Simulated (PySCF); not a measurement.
Consider CLaO3 (charge +1).

```xyz
5

La    0.0000    0.0000   -0.5450
O     1.0982    0.0000    1.2757
O    -1.0982    0.0000    1.2757
C     0.0000    0.0000    2.1042
O     0.0000    0.0000    3.2789
```

Core potentials replace the inner electrons of La.

All numbers below come from PySCF, RKS PBE0, La lcecp-1-SVP with ECP46, O def2-SVP, C def2-SVP; non-relativistic Hamiltonian with scalar-relativistic core potentials where named; density fitting.

Question: What will maps of the electron density and electron localisation function show?

Answer: C–O (1.17 Å): ρ at the midpoint is about 3.6 e/Å³; the ELF peaks at about 0.85 between the atoms: a multiple bond.
La–O (2.13 Å): ρ at the midpoint is about 0.84 e/Å³; the ELF is about 0.45 at the midpoint (a largely ionic contact).
C–La (2.65 Å): ρ at the midpoint is about 0.36 e/Å³; the ELF is about 0.10 at the midpoint.

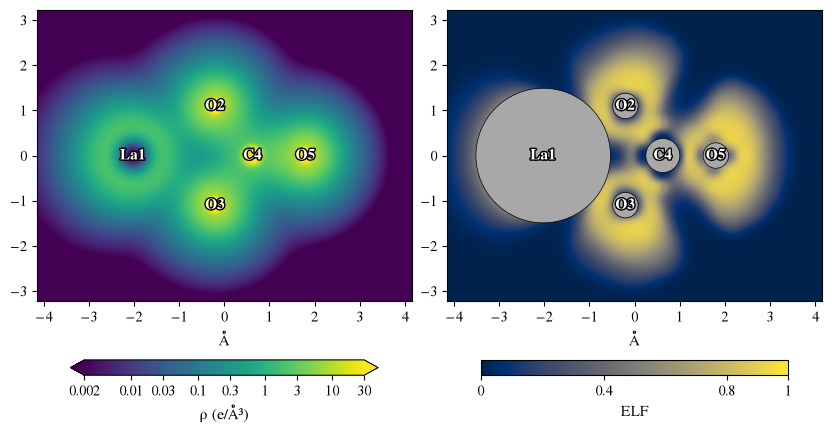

Computed electron density and electron localisation function on the molecular plane, in this order. Grey discs cover the atomic cores in the ELF map. 
